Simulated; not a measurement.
**LiS2: a trial structure relaxed**

Aim: relax a trial structure of LiS2 and see where it ends.

Method: DFT PBE+D3(BJ), scalar-relativistic, plane waves, PAW.

## 1. Starting point

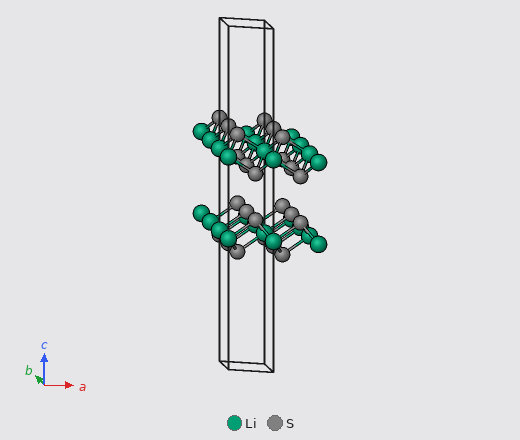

Start, viewed slightly off an axis; lithium teal, sulfur grey. 2×3×1 cells are drawn. Atoms on the faces are drawn again on the opposite ones.

As a file:

```cif
data_structure
_symmetry_space_group_name_H-M 'P 1'
_symmetry_Int_Tables_number 1
_cell_length_a 3.0014
_cell_length_b 3.0014
_cell_length_c 22.0000
_cell_angle_alpha 90.000
_cell_angle_beta 90.000
_cell_angle_gamma 120.000
_cell_volume 171.63
loop_
_atom_site_label
_atom_site_type_symbol
_atom_site_fract_x
_atom_site_fract_y
_atom_site_fract_z
_atom_site_occupancy
Li1 Li 0.00000 0.00000 0.38089 1
Li2 Li 0.00000 0.00000 0.61911 1
S1 S 0.33333 0.66667 0.32928 1
S2 S 0.66667 0.33333 0.43250 1
S3 S 0.66667 0.33333 0.56750 1
S4 S 0.33333 0.66667 0.67072 1
```

Recipe of the guess: sheets of the M2X type as a bilayer. Its size is a rough estimate.

Only a and b are periodic; c spans vacuum, so the box's volume, pressure and space group aren't properties of the sheet.

## 2. The guess as it stands, on a coarse mesh

Input file input.yaml:

```yaml
crystal:
  lattice:
    - [3.00135593, 0.0, 0.0]
    - [-1.50067797, 2.59925048, 0.0]
    - [0.0, 0.0, 22.0]
  atoms:
    - { symbol: Li, position: [0.0, 0.0, 0.38089176] }
    - { symbol: Li, position: [0.0, 0.0, 0.61910824] }
    - { symbol: S, position: [0.33333333, 0.66666667, 0.32928351] }
    - { symbol: S, position: [0.66666667, 0.33333333, 0.4325] }
    - { symbol: S, position: [0.66666667, 0.33333333, 0.5675] }
    - { symbol: S, position: [0.33333333, 0.66666667, 0.67071649] }
  periodic: [true, true, false]
basis:
  ecutwfc: 420
kpoints:
  mp_grid: { grid: [6, 6, 1] }
hamiltonian:
  xc: pbe
  dispersion: d3bj
scf:
  occupations: { method: gaussian, width: 0.1 }
  lower_state_search: "off"
output:
  forces: true
  stress: true
  eigenvalues: true
```

Command:

```console
dft run input.yaml --threads 1 --pin off --max-ram 2048MiB --backend cpu --events-out ev --progress --plain --runs-dir out
```

What it wrote, shortened:

```text
Warning: crystal.periodic: the lattice vector that does not repeat stood 0.000° off the slab's normal, 22.000 Å along it as the deck builds it. The run solves the slab on a vector along the normal, 38.823 Å long, with every atom where it was (on the deck's vector they left 14.49 Å outside [...]
Warning: RAYON_NUM_THREADS=1 ignored (pool sized by the plan → 1); use --threads N
[...]
Pseudopotentials: kind: paw
Pseudopotential: Li, paw, valence charge 3, recommended cutoff 420 eV (normal), Li.paw
Pseudopotential: S, paw, valence charge 6, recommended cutoff 420 eV (normal), S.paw
Functional definition: PBE
[...]
Crystal: 6 atoms, lattice volume = 302.869 Å³
Basis set: ecut = 420 eV, 5745 PW (Γ), exchange–correlation on 48×48×540 points (8 copies of the dense FFT grid, shifted against one another)
[...]
Free energy (F): -4014.928676 eV
[...]
E sigma→0 (E₀):  -4014.907687 eV
Entropy (-TS):   -0.041977 eV (-6.996 meV/atom)
Fermi energy:    -6.197306 eV
[...]
--- Forces (eV/Å), atoms counted from 1 ---
  atom   1  Li     0.00000000     0.00000000     0.23344067
  atom   2  Li    -0.00000000     0.00000000    -0.23344067
  atom   3  S      0.00000000     0.00000000    -2.77060200
  atom   4  S     -0.00000000    -0.00000000     3.66859681
  atom   5  S     -0.00000000    -0.00000000    -3.66859681
  atom   6  S      0.00000000    -0.00000000     2.77060200
[...]
--- 2D stress c σ (N/m, compression-positive) ---
       24.042179      -0.000000       0.000000
       -0.000000      24.042179       0.000000
        0.000000       0.000000       0.000000
  P = ½ c Tr σ = 24.0422 N/m
--- Band table (eV; the first three rows and the last of 7) ---
[... band rows left out ...]
[...]
  ° read free of the cell's end (the report's vacuum.weakly_bound_levels)
```

Run time: 6.8 s. Hardware: 1 thread of Intel Xeon Platinum 8488C (Sapphire Rapids), shared host; peak memory 0.46 GiB.

From the probe: largest force 3.67 eV/Å, gap on this mesh none (metal). A guess like this is first relaxed loosely on the coarse mesh.

(Continued in part 2 of 3.)
